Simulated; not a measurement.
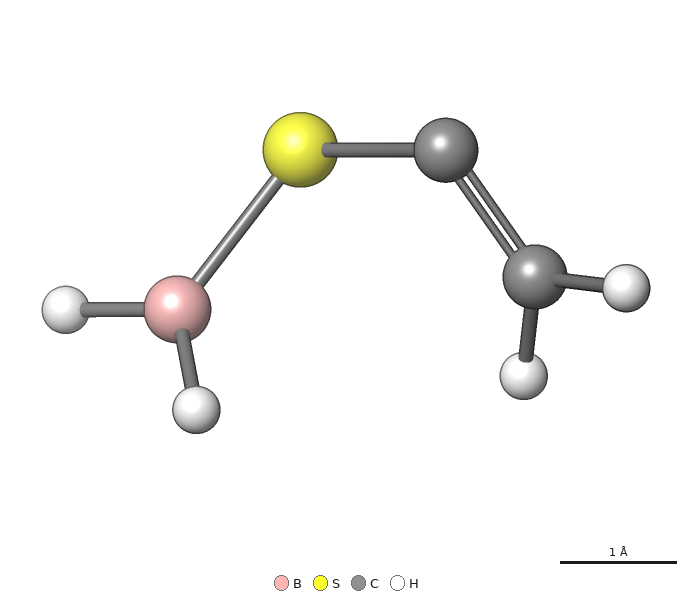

(Drawn from a calculation with the program.)

Rendered structure (ball-and-stick style).

The species has charge −1 and is a spin singlet.

Which formula does it have?

C2H4BS(-), 8 atoms: 2 carbon, 4 hydrogen, 1 boron and 1 sulfur.

Name some functional groups or characteristic bonds that it holds.

Among them: B–H bond.

Which point group does it belong to?

C1.

Give a SMILES string for it.

BS[C-]=C

How many atoms are distinct by symmetry?

8: 1 B, 1 S, 1 C, 1 C, 1 H, 1 H, 1 H, 1 H.

Time and hardware: the PBE0-D4/def2-TZVPD relaxation behind this (8 atoms in its input) took 1.7 min (wall time) on 2 threads of Arm Neoverse N1. The host was shared, so the time is rough. The program was a development build.
